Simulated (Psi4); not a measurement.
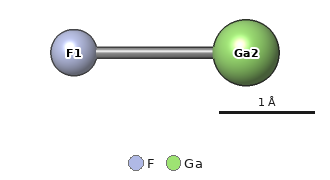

The structure as given in the input (ball-and-stick view, seen on its broad side; atoms are numbered from 1 in the order of the input). Sticks mark near contacts. Bond lengths as drawn: F–Ga 1.82 Å.

## Frequency calculation, with input and output: GaF (part 1 of 4)

GaF, SMILES [F][Ga], computed with BLYP/def2-TZVP, RKS, dispersion D3(BJ) (Psi4 1.11).

The geometry was optimised with BLYP/def2-TZVP.

## Input (calc.in)
```
memory 1600 mb

molecule molecule1 {
  F     -0.00032503    -0.10382533     0.06135752
  Ga    -0.08935948    -0.00079368     3.50593707
  units au
}

set t 298.15
set rotational_symmetry_number 1

frequencies('blyp-d3(bj)/def2-TZVP')
print_variables()
```

Hardware: 1 thread of AMD EPYC (Zen 3), 24 GiB of memory available, shared host.

Launch command:
```bash
psi4 -n 1 calc.in calc.out
```

## The program's output
```
Psi4 1.11 release

         ----------------------------------------------------------
                                   FINDIF
         ----------------------------------------------------------

  Using finite-differences of gradients to determine vibrational frequencies and
  normal modes. Resulting frequencies are only valid at stationary points.
    Generating geometries for use with 3-point formula.
    Displacement size will be 5.00e-03.
    Number of atoms is 2.
    Number of irreps is 4.
    Number of SALCs is 3.
    Translations projected? 1. Rotations projected? 0.
    Index of SALCs per irrep:
      1 :  0
      2 :
      3 :  1
      4 :  2
    Number of SALCs per irrep:
      Irrep 1: 1
      Irrep 2: 0
      Irrep 3: 1
      Irrep 4: 1
    Number of geometries (including reference) is 5.
    Number of displacements per irrep:
      Irrep 1: 2
      Irrep 2: 0
      Irrep 3: 1
      Irrep 4: 1
 5 displacements needed ...

  //>>>>>>>>>>>>>>>>>>>>>>>>>>>>>>>>>>>//
  //    FiniteDifference Computations  //
  //<<<<<<<<<<<<<<<<<<<<<<<<<<<<<<<<<<<//

    -----------------------------------------------------------------------
                               Psi4 1.11 release

    h
    h
    h

    -----------------------------------------------------------------------

    Memory:     1.5 GiB
    Threads:    1
                ecpint, einsums, f̶o̶r̶t̶e̶, gauxc, gcp, g̶d̶m̶a̶, geometric, g̶p̶u̶_̶d̶f̶c̶c̶,
                i̶n̶t̶e̶g̶r̶a̶t̶o̶r̶x̶x̶, i̶p̶i̶, libefp, m̶d̶i̶, m̶p̶2̶d̶, m̶r̶c̶c̶, ooo,
                o̶p̶e̶n̶f̶e̶r̶m̶i̶o̶n̶p̶s̶i̶4̶, pcmsolver, p̶s̶i̶4̶f̶o̶c̶k̶c̶i̶, p̶s̶i̶x̶a̶s̶,
                p̶y̶e̶i̶n̶s̶u̶m̶s̶, r̶e̶s̶p̶, s̶i̶m̶i̶n̶t̶, s̶n̶s̶m̶p̶2̶,
                v̶2̶r̶d̶m̶_̶c̶a̶s̶s̶c̶f̶

gradient() will perform analytic gradient computation.

   => Loading Basis Set <=

    Name: DEF2-TZVP
    Role: ORBITAL
    Keyword: BASIS

   => BLYP-D3(BJ): Empirical Dispersion <=

        s6 =       1.000000
        s8 =       2.699600
        a1 =       0.429800
        a2 =       4.235900

         ---------------------------------------------------------
                                   SCF
                              RKS Reference
                        1 Threads,   1525 MiB Core
         ---------------------------------------------------------

  ==> Geometry <==

    Molecular point group: c2v
    Full point group: C_inf_v

    Geometry (in Bohr), charge = 0, multiplicity = 1:

       Center              X                  Y                   Z               Mass
    ------------   -----------------  -----------------  -----------------  -----------------
         F            0.000000000000     0.000000000000    -2.702392175061    18.998403162730
         GA          -0.000000000000     0.000000000000     0.744877894206    68.925573500000

  Running in c2v symmetry.

  Rotational constants: A = ************  B =      0.34014  C =      0.34014 [cm^-1]
  Rotational constants: A = ************  B =  10197.04066  C =  10197.04066 [MHz]
  Nuclear repulsion =   80.933606707319441

  Charge       = 0
  Multiplicity = 1
  Electrons    = 40
  Nalpha       = 20
  Nbeta        = 20

  ==> Algorithm <==

  SCF Algorithm Type is DF.
  DIIS enabled.
  MOM disabled.
  Fractional occupation disabled.
  Guess Type is SAD.
  Energy threshold   = 1.00e-08
  Density threshold  = 1.00e-08
  Integral threshold = 1.00e-12

  ==> Primary Basis <==

  Basis Set: DEF2-TZVP
    Blend: DEF2-TZVP
    Number of shells: 27
    Number of basis functions: 79
    Number of Cartesian functions: 91
    Spherical Harmonics?: true
    Max angular momentum: 3

  ==> DFT Potential <==

   => LibXC <=

    Version 7.1.2

   => Composite Functional: BLYP-D3BJ2B <=

    BLYP GGA Exchange-Correlation Functional

    Deriv               =              1
    GGA                 =           TRUE
    Meta                =          FALSE

    Exchange Hybrid     =          FALSE
    MP2 Hybrid          =          FALSE

   => Exchange Functionals <=

    1.0000     XC_GGA_X_B88

   => Correlation Functionals <=

    1.0000     XC_GGA_C_LYP

   => LibXC Density Thresholds  <==

    XC_GGA_C_LYP:  1.00E-14
    XC_GGA_X_B88:  1.00E-15

   => Molecular Quadrature <=

    Radial Scheme          =       TREUTLER
    Pruning Scheme         =           NONE
    Nuclear Scheme         =       TREUTLER

    Blocking Scheme        =         OCTREE
    BS radius alpha        =              1
    Pruning alpha          =              1
    Radial Points          =             75
    Spherical Points       =            302
    Total Points           =          43150
    Total Blocks           =            403
    Max Points             =            253
    Max Functions          =             78
    Weights Tolerance      =       1.00E-15

   => Loading Basis Set <=

    Name: (DEF2-TZVP AUX)
    Role: JKFIT
    Keyword: DF_BASIS_SCF

  ==> Integral Setup <==

  DFHelper Memory: AOs need 0.018 GiB; user supplied 1.035 GiB.
  SCF_SUBTYPE=INCORE selected. In-core MEM_DF algorithm will be used.
  Using in-core AOs.

  ==> MemDFJK: Density-Fitted J/K Matrices <==

    J tasked:                   Yes
    K tasked:                    No
    wK tasked:                   No
    Memory [MiB]:              1059
    Algorithm:                 Core
    Schwarz Cutoff:           1E-12
    Mask sparsity (%):       0.9614
    Fitting Condition:        1E-10

   => Auxiliary Basis Set <=

  Basis Set: (DEF2-TZVP AUX)
    Blend: DEF2-UNIVERSAL-JKFIT
    Number of shells: 85
    Number of basis functions: 343
    Number of Cartesian functions: 464
    Spherical Harmonics?: true
    Max angular momentum: 5

  Cached 100.0% of DFT collocation blocks in 0.083 [GiB].

  Minimum eigenvalue in the overlap matrix is 1.0213861802E-02.
  Reciprocal condition number of the overlap matrix is 2.5863879569E-03.
    Using symmetric orthogonalization.

  ==> Pre-Iterations <==

  SCF Guess: Superposition of Atomic Densities via on-the-fly atomic UHF (no occupation information).

   -------------------------
    Irrep   Nso     Nmo
   -------------------------
     A1        35      35
     A2         8       8
     B1        18      18
     B2        18      18
   -------------------------
    Total      79      79
   -------------------------

  ==> Iterations <==

                           Total Energy        Delta E     RMS |[F,P]|

   @DF-RKS iter SAD: -2021.44182854770702   -2.02144e+03   0.00000e+00
   @DF-RKS iter   1: -2022.99019827118673   -1.54837e+00   7.46909e-02 ADIIS/DIIS
   @DF-RKS iter   2: -1980.44265906587179    4.25475e+01   2.59160e-01 ADIIS
   @DF-RKS iter   3: -2022.62209210276569   -4.21794e+01   9.41002e-02 ADIIS/DIIS
   @DF-RKS iter   4: -2024.86268207747889   -2.24059e+00   4.44525e-03 ADIIS/DIIS
   @DF-RKS iter   5: -2024.76877482216082    9.39073e-02   1.25890e-02 ADIIS/DIIS
   @DF-RKS iter   6: -2024.87644128847364   -1.07666e-01   1.22825e-03 ADIIS/DIIS
   @DF-RKS iter   7: -2024.87730462827517   -8.63340e-04   1.18558e-04 ADIIS/DIIS
   @DF-RKS iter   8: -2024.87731745293877   -1.28247e-05   1.75628e-05 DIIS
   @DF-RKS iter   9: -2024.87731762984572   -1.76907e-07   3.79070e-06 DIIS
   @DF-RKS iter  10: -2024.87731764473597   -1.48902e-08   4.39136e-07 DIIS
   @DF-RKS iter  11: -2024.87731764484670   -1.10731e-10   6.69144e-08 DIIS
   @DF-RKS iter  12: -2024.87731764484715   -4.54747e-13   4.03566e-09 DIIS
  Energy and wave function converged.

  ==> Post-Iterations <==

   Electrons on quadrature grid:
      Ntotal   =   39.9999913156 ; deviation = -8.684e-06

    Orbital Energies [Eh]
    ---------------------

    Doubly Occupied:

       1A1  -371.060052     2A1   -45.353980     1B2   -40.207841
       1B1   -40.207841     3A1   -40.204985     4A1   -24.216062
       5A1    -5.261548     2B2    -3.593203     2B1    -3.593203
       6A1    -3.585738     7A1    -0.993541     8A1    -0.732338
       1A2    -0.732338     3B1    -0.726935     3B2    -0.726935
       9A1    -0.722569    10A1    -0.377526     4B1    -0.303680
       4B2    -0.303680    11A1    -0.247056

    Virtual:

       5B2    -0.077768     5B1    -0.077768    12A1     0.000043
      13A1     0.152940     2A2     0.164518    14A1     0.164518
       6B2     0.201072     6B1     0.201072    15A1     0.204490
       7B1     0.214589     7B2     0.214589    16A1     0.303432
      17A1     0.560750     8B2     0.639908     8B1     0.639908
       3A2     0.764217    18A1     0.764217     9B1     0.766235
       9B2     0.766235    19A1     0.861357     4A2     0.876890
      20A1     0.876891    10B1     0.882910    10B2     0.882910
      21A1     0.907317    11B2     0.983037    11B1     0.983037
      22A1     1.169395    23A1     1.980685     5A2     1.980711
      24A1     2.083315    12B2     2.150976    12B1     2.150976
      25A1     2.174968     6A2     2.174969    13B2     2.303798
      13B1     2.303798    26A1     2.518124    14B2     3.046968
      14B1     3.046968    15B2     3.187318    15B1     3.187318
      27A1     3.188323    28A1     3.454518    29A1     3.805183
      30A1     4.627349    16B2     6.800715    16B1     6.800715
       7A2     6.801526    31A1     6.801574    17B2     6.821114
      17B1     6.821114    32A1     6.849144    33A1     8.172472
       8A2     8.173167    18B1     8.364107    18B2     8.364107
      34A1     8.656485    35A1    56.238322

    Final Occupation by Irrep:
             A1    A2    B1    B2
    DOCC [    11,    1,    4,    4 ]
    NA   [    11,    1,    4,    4 ]
    NB   [    11,    1,    4,    4 ]

  @DF-RKS Final Energy: -2024.87731764484715

   => Energetics <=

    Nuclear Repulsion Energy =             80.9336067073194414
    One-Electron Energy =               -2984.9599231319498358
    Two-Electron Energy =                 964.7110444377746035
    DFT Exchange-Correlation Energy =     -85.5609434079343174
    Empirical Dispersion Energy =          -0.0011022500571230
    VV10 Nonlocal Energy =                  0.0000000000000000
    Total Energy =                      -2024.8773176448471531

Computation Completed

Properties will be evaluated at   0.000000,   0.000000,   0.000000 [a0]

Properties computed using the SCF density matrix

 Multipole Moments:

 ------------------------------------------------------------------------------------
     Multipole            Electronic (a.u.)      Nuclear  (a.u.)        Total (a.u.)
 ------------------------------------------------------------------------------------

 L = 1.  Multiply by 2.5417464519 to convert [e a0] to [Debye]
 Dipole X            :          0.0000000            0.0000000            0.0000000
 Dipole Y            :          0.0000000            0.0000000            0.0000000
 Dipole Z            :          2.1716986           -1.2303149            0.9413837
 Magnitude           :                                                    0.9413837

 ------------------------------------------------------------------------------------

	total time  =          2 seconds =       0.03 minutes

         ------------------------------------------------------------
                                   SCF GRAD
         ------------------------------------------------------------

  ==> Geometry <==

    Molecular point group: c2v
    Full point group: C_inf_v

    Geometry (in Bohr), charge = 0, multiplicity = 1:

       Center              X                  Y                   Z               Mass
    ------------   -----------------  -----------------  -----------------  -----------------
         F            0.000000000000    -0.000000000000    -2.702392175061    18.998403162730
         GA           0.000000000000     0.000000000000     0.744877894206    68.925573500000

  Nuclear repulsion =   80.933606707319441

  ==> Basis Set <==

  Basis Set: DEF2-TZVP
    Blend: DEF2-TZVP
    Number of shells: 27
    Number of basis functions: 79
    Number of Cartesian functions: 91
    Spherical Harmonics?: true
    Max angular momentum: 3

  ==> DFJKGrad: Density-Fitted SCF Gradients <==

    Gradient:                    1
    J tasked:                  Yes
    K tasked:                   No
    wK tasked:                  No
    Integrals threads:           1
    Memory [MiB]:             1144
    Schwarz Cutoff:          1E-12
    Fitting Condition:       1E-10

   => Auxiliary Basis Set <=

  Basis Set: (DEF2-TZVP AUX)
    Blend: DEF2-UNIVERSAL-JKFIT
    Number of shells: 85
    Number of basis functions: 343
    Number of Cartesian functions: 464
    Spherical Harmonics?: true
    Max angular momentum: 5

   => Molecular Quadrature <=

    Radial Scheme          =       TREUTLER
    Pruning Scheme         =           NONE
    Nuclear Scheme         =       TREUTLER

    Blocking Scheme        =         OCTREE
    BS radius alpha        =              1
    Pruning alpha          =              1
    Radial Points          =             75
    Spherical Points       =            302
    Total Points           =          43150
    Total Blocks           =            403
    Max Points             =            253
    Max Functions          =             78
    Weights Tolerance      =       1.00E-15

  -Total Gradient:
     Atom            X                  Y                   Z
    ------   -----------------  -----------------  -----------------
       1        0.000000000000     0.000000000000     0.000033292189
       2        0.000000000000     0.000000000000     0.000029728985

	total time  =          1 seconds =       0.02 minutes

    Psi4 run time: 0:00:02.66

    -----------------------------------------------------------------------
                               Psi4 1.11 release

    h
    h
    h

    -----------------------------------------------------------------------

    Memory:     1.5 GiB
    Threads:    1
                ecpint, einsums, f̶o̶r̶t̶e̶, gauxc, gcp, g̶d̶m̶a̶, geometric, g̶p̶u̶_̶d̶f̶c̶c̶,
                i̶n̶t̶e̶g̶r̶a̶t̶o̶r̶x̶x̶, i̶p̶i̶, libefp, m̶d̶i̶, m̶p̶2̶d̶, m̶r̶c̶c̶, ooo,
                o̶p̶e̶n̶f̶e̶r̶m̶i̶o̶n̶p̶s̶i̶4̶, pcmsolver, p̶s̶i̶4̶f̶o̶c̶k̶c̶i̶, p̶s̶i̶x̶a̶s̶,
                p̶y̶e̶i̶n̶s̶u̶m̶s̶, r̶e̶s̶p̶, s̶i̶m̶i̶n̶t̶, s̶n̶s̶m̶p̶2̶,
                v̶2̶r̶d̶m̶_̶c̶a̶s̶s̶c̶f̶

gradient() will perform analytic gradient computation.

  ==> Geometry <==

    Molecular point group: c2v
    Full point group: C_inf_v

    Geometry (in Bohr), charge = 0, multiplicity = 1:

       Center              X                  Y                   Z               Mass
    ------------   -----------------  -----------------  -----------------  -----------------
         F            0.000000000000    -0.000000000000    -2.703407834216    18.998403162730
         GA           0.000000000000     0.000000000000     0.745157846931    68.925573500000

  Running in c2v symmetry.

  Rotational constants: A = ************  B =      0.33988  C =      0.33988 [cm^-1]
  Rotational constants: A = ************  B =  10189.38012  C =  10189.38012 [MHz]
  Nuclear repulsion =   80.903200285628429

  Charge       = 0
  Multiplicity = 1
  Electrons    = 40
  Nalpha       = 20
  Nbeta        = 20

   => Molecular Quadrature <=

    Radial Scheme          =       TREUTLER
    Pruning Scheme         =           NONE
    Nuclear Scheme         =       TREUTLER

    Blocking Scheme        =         OCTREE
    BS radius alpha        =              1
    Pruning alpha          =              1
    Radial Points          =             75
    Spherical Points       =            302
    Total Points           =          43150
    Total Blocks           =            402
    Max Points             =            256
    Max Functions          =             78
    Weights Tolerance      =       1.00E-15

   => Auxiliary Basis Set <=

  Basis Set: (DEF2-TZVP AUX)
    Blend: DEF2-UNIVERSAL-JKFIT
    Number of shells: 85
    Number of basis functions: 343
    Number of Cartesian functions: 464
    Spherical Harmonics?: true
    Max angular momentum: 5

  Cached 100.0% of DFT collocation blocks in 0.083 [GiB].

  Minimum eigenvalue in the overlap matrix is 1.0221342805E-02.
  Reciprocal condition number of the overlap matrix is 2.5887205688E-03.
    Using symmetric orthogonalization.

  ==> Iterations <==

                           Total Energy        Delta E     RMS |[F,P]|
```

Time and hardware: the Psi4 run behind this (2 atoms in its input) took 14 s of wall time on one thread of AMD EPYC 7B13 (Zen 3). The machine was shared, so the time is rough.
